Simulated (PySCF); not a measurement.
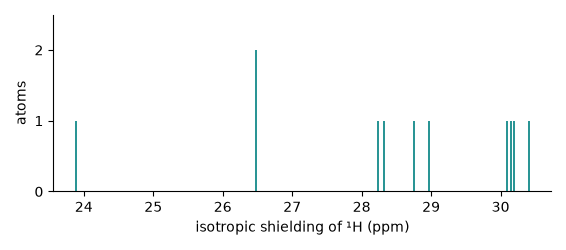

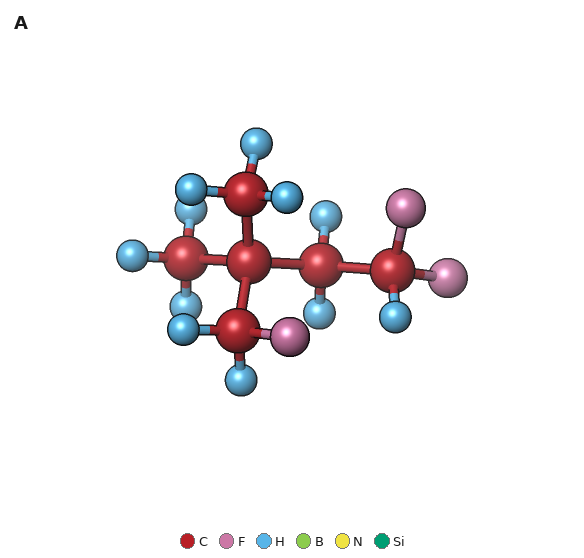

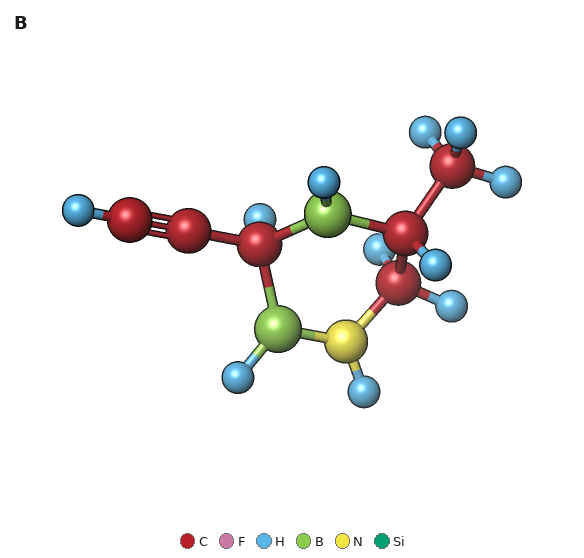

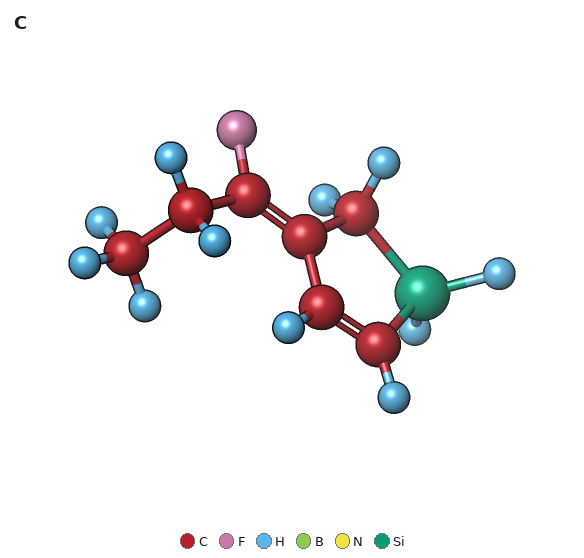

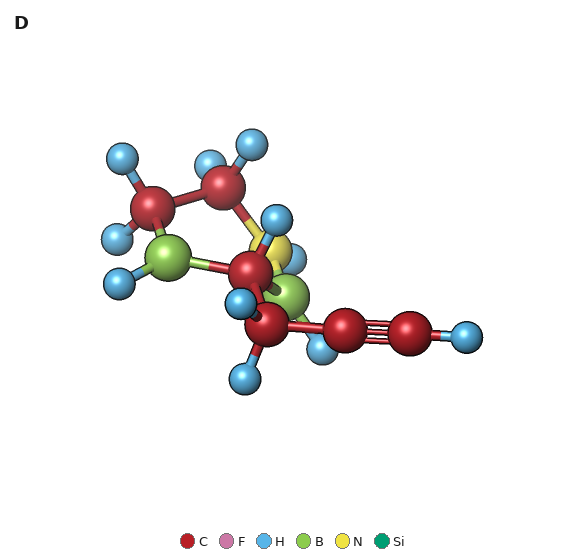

The sticks are computed shieldings of one of the molecules, for one fixed geometry (GFN2-xTB) with near-equal lines merged to their mean. Low shielding means a high chemical shift. Method: GIAO PBE0/pcSseg-1 NMR shielding, non-relativistic, gas phase (PySCF 2.14.0).

**Which molecule gives this pattern?**

D, `C#CC[C@@H]1BCCNB1`. Its 11 H atoms give lines at 23.89, 26.48 (2 atoms), 28.24, 28.32, 28.75, 28.97, 30.09, 30.14, 30.19, 30.41 ppm.

The geometry is semi-empirical. Around B, Si such bond lengths and angles can be off by a tenth of an ångström or more and by several degrees, and values that hang on the shape move with them.

Run times: 4 timed runs behind this (PBE0/pcSseg-1 NMR shielding; inputs of 20 atoms) took 70 to 86 s of wall time each, on one thread of Arm Neoverse N1. The hosts were shared with other jobs.
